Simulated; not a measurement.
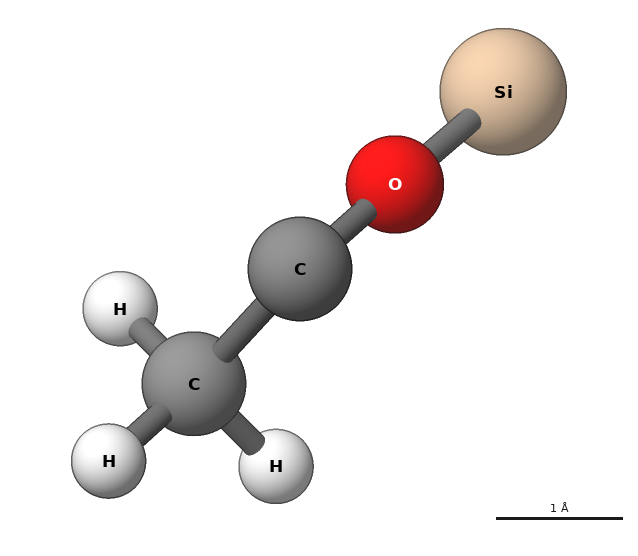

The picture shows a molecular structure as a ball-and-stick model.

Charge −1, singlet. The computed structure is the end point of a PBE0-D4/def2-TZVPD optimisation. No frequency run is at hand to confirm it as a minimum.

What is the molecular formula?

Answer. C₂H₃OSi⁻, 7 atoms: 2 carbon, 3 hydrogen, 1 oxygen and 1 silicon.

How many atoms are distinct by symmetry?

Answer. 6: 1 C, 1 O, 1 C, 1 Si, 2 H, 1 H.

How many bonds of each kind are drawn?

Answer. 3 C–H, 1 C–O, 1 C–C, 1 O–Si. Sticks follow a distance rule.

What is the point group of this geometry?

Answer. Cs.

Timing: the PBE0-D4/def2-TZVPD run behind this (7 atoms in its input) took 44 s on 2 threads of Arm Neoverse V1. The host was shared, so the time is rough. The program was a development build.
